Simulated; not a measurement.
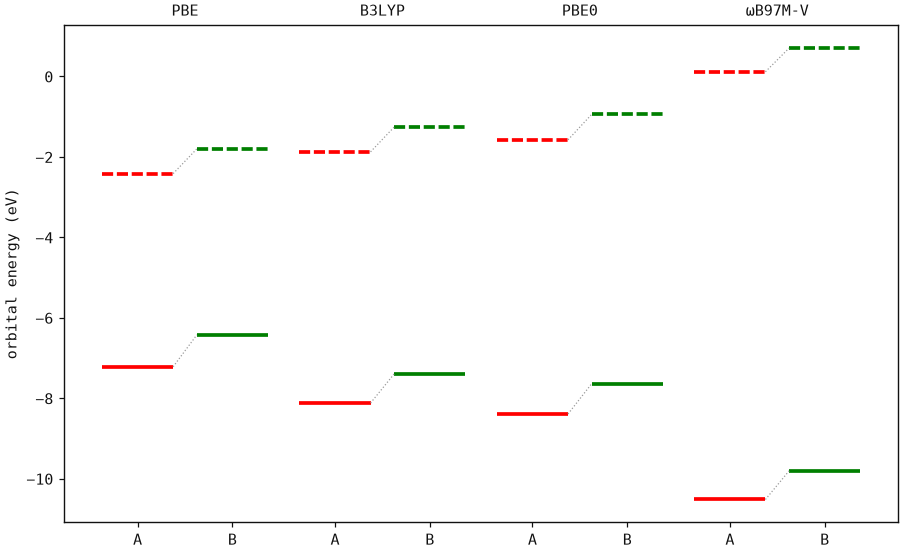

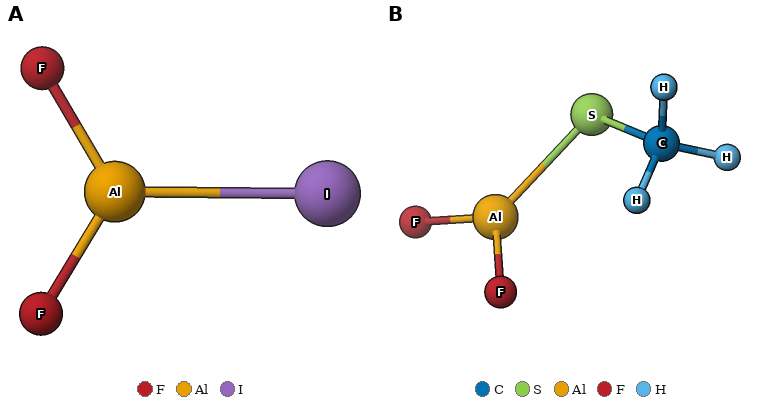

One change: A, AlIF₂ (SMILES [F][Al]([F])[I]), becomes B, CH₃AlF₂S (SMILES C[S][Al]([F])[F]). I on Al is replaced by CH₃S (bound through S). HOMO (solid) and LUMO (dashed) computed in def2-TZVPP at PBE0-D4/def2-TZVP geometries, both minima by their frequencies, gas phase. Empty levels above zero depend strongly on the basis.

What does the change do to HOMO and LUMO?

PBE: the HOMO rises by 0.79 eV, the LUMO rises by 0.61 eV, and the separation goes from 4.80 to 4.62 eV. B3LYP: the HOMO rises by 0.73 eV, the LUMO rises by 0.62 eV, and the separation goes from 6.24 to 6.14 eV. PBE0: the HOMO rises by 0.75 eV, the LUMO rises by 0.63 eV, and the separation goes from 6.82 to 6.70 eV. ωB97M-V: the HOMO rises by 0.71 eV, the LUMO rises by 0.59 eV, and the separation goes from 10.63 to 10.51 eV.

Do the functionals agree on the effect?

They agree on the direction for both levels; the HOMO shift lies between 0.71 and 0.79 eV and the LUMO shift between 0.59 and 0.63 eV, while the separations themselves differ by up to 5.9 eV between functionals.

Caveats: core potentials past krypton; spin-orbit coupling is left out, and with I it can shift these values; one conformer of each flexible molecule.
